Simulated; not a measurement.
# FH₅OSi₂: what the fields show

The calculation's input:

```
crystal:
  periodic: [false, false, false]
  atoms:
    - { symbol: Si, position_ang: [0.0, 0.0, 0.0] }
    - { symbol: F, position_ang: [0.0, 0.0, 1.59] }
    - { symbol: H, position_ang: [1.3768, 0.0, -0.4862] }
    - { symbol: H, position_ang: [-0.6877, 1.1914, -0.4862] }
    - { symbol: O, position_ang: [-0.7913, -1.3709, -0.5594] }
    - { symbol: Si, position_ang: [-1.673, -2.4329, 0.3983] }
    - { symbol: H, position_ang: [-1.2634, -2.287, 1.792] }
    - { symbol: H, position_ang: [-3.0964, -2.1323, 0.2761] }
    - { symbol: H, position_ang: [-1.4264, -3.8036, -0.0398] }
basis:
  gaussian: { orbitals: "6-31G*" }
hamiltonian:
  xc: pbe
  dispersion: d4
relax:
  f_tol: 0.02
  max_steps: 40
output:
  orbitals: {}
```

Run with:

```sh
dft run input.yaml --threads 1 --pin off --max-ram 2048MiB --backend cpu --events-out ev --progress --plain --runs-dir out
```

The fields are those of the run's last geometry, not of the input's.

Method: RKS PBE-D4/6-31G* in the program.

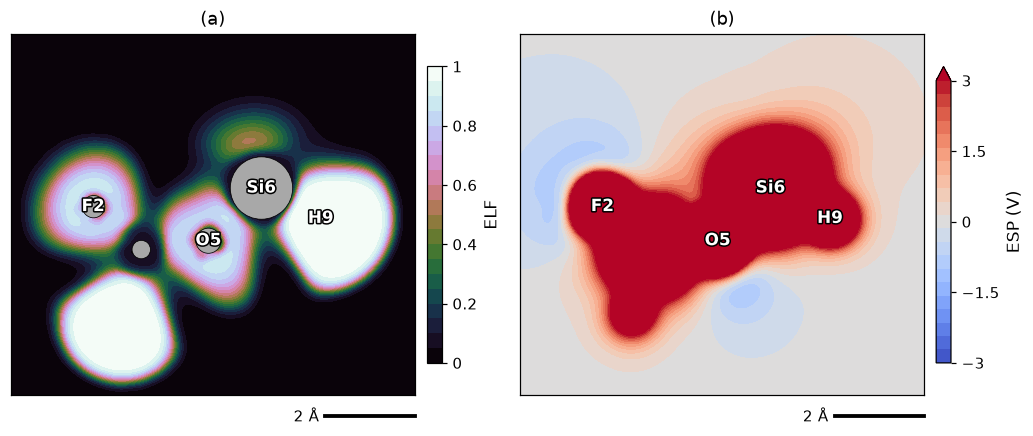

Figure 1. (a) electron localisation function; (b) electrostatic potential on the plane of atoms O5, Si6 and H9. Grey discs cover the atomic cores in the ELF map.

> Describe what can be read from this map.

- Atoms in the plane: F, O, Si and H.
- Si–O (1.68 Å): the ELF peaks at about 0.85 between the atoms; a polar covalent bond.
- Si–H (1.50 Å): the ELF climbs to about 1 towards the hydrogen, as it does in any bond to H.
- The ELF also peaks beside O5 and F2, away from the bonds: lone-pair regions.
- In this plane, outside the dense part of the molecule, the potential is most negative (−0.9 V) near O5.

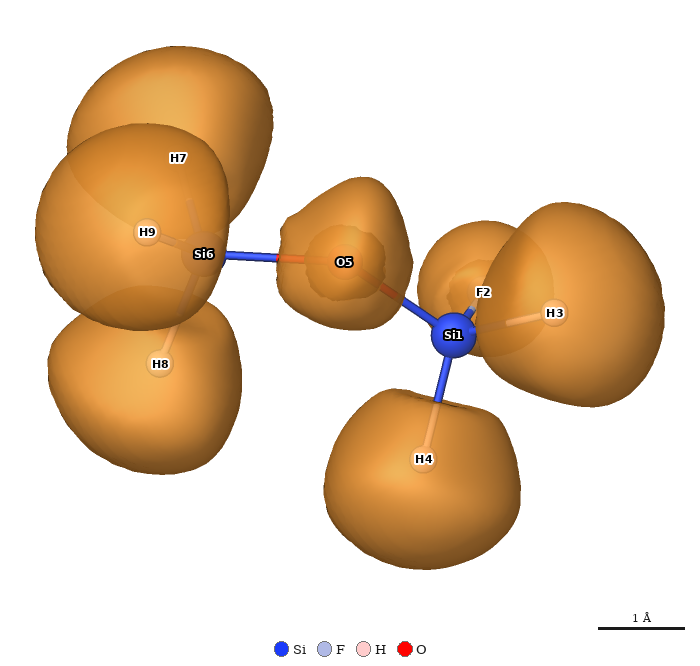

Figure 2. Isosurface of the electron localisation function at 0.75 (orange), seen at an oblique angle. Core shells and regions of very low density are left out.

> What do the ELF domains correspond to?

At this value the surface marks out five regions around hydrogen nuclei, one region on O in which the atom's valence shell and bonds are merged and one region wrapped around F (its lone pairs, merged into a ring or cap).


Si–F (1.62 Å): the ELF peaks at about 0.85 in the valence shell of F, 0.5 Å from its nucleus, and is about 0.50 at the midpoint. Si–O (1.65 Å): the ELF peaks at about 0.85 between the atoms: a shared but strongly polarised pair.

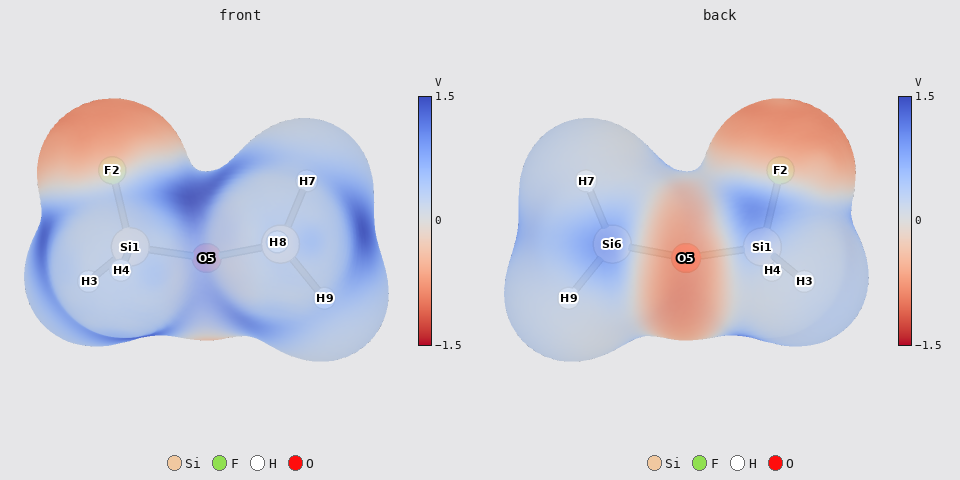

Figure 3. The electrostatic potential painted on the density surface at 0.002 e/bohr³, seen from the front and from behind; red is negative and blue positive.

> Which sites attract a positive test charge, and which a negative one?

A positive charge is drawn to the negative regions and a negative charge to the positive ones. The most negative region (about −0.8 V) lies over F2 and O5, the most positive (about +1.4 V) over Si1 and Si6.

Cost: the PBE-D4/6-31G* relaxation behind this (9 atoms in its input) needed 43 s of wall time on one thread of Arm Neoverse V1, with a peak memory of 0.14 GiB. The host was shared, and the program was a development build.
